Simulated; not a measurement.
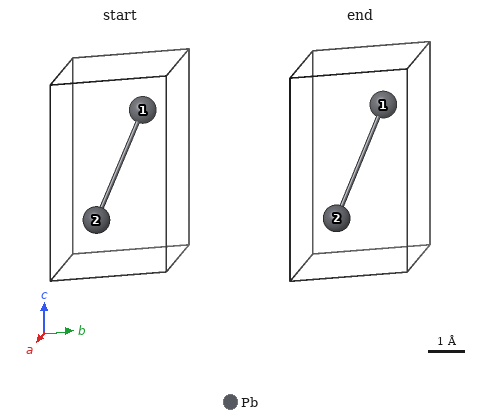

The structure of solid Pb (built on the hcp type) (coarse preliminary run) before (left) and after (right) a relaxation, at one scale.

The picture is a ball-and-stick view of the cell of the calculation, seen slightly off an axis.

Computed with DFT PBE, scalar-relativistic, plane waves, PAW. Set-up: plane-wave cutoff 600 eV; k-point mesh 6 × 6 × 4; occupations gaussian; smearing width 0.05 eV; no spin polarisation; cell and atoms relaxed; force threshold 0.03 eV/Å; at most 60 steps.

> What changed between the two?

Over 5 accepted moves (8 points after the start) the energy falls by 16.3 meV per atom. All forces vanish by symmetry, so only the cell relaxes. Pressure: 2.69 GPa at the start and 0.21 GPa at the end. The line search rejected the trial steps at points 4, 5 of the run. At 1 point the geometry stayed and the basis and grid were re-selected for the new cell (energy shift of less than 0.05 meV per atom at most each time). The atoms keep their places relative to the cell (all moves are under 0.005 Å). The drawn cell changes as follows: a = b 3.500 → 3.530 Å (+0.9 %), c 5.717 → 5.926 Å (+3.7 %); the volume changes by +5.5 %. Among the contacts that change: Pb1–Pb2 3.500 → 3.596 Å, Pb1–Pb1 3.500 → 3.530 Å. The space group stays P6_3/mmc (No. 194).

The PBE cell relaxation behind this (2 atoms in its input) took 6.2 s (wall time) on 4 threads (processor not recorded). The program was a development build.
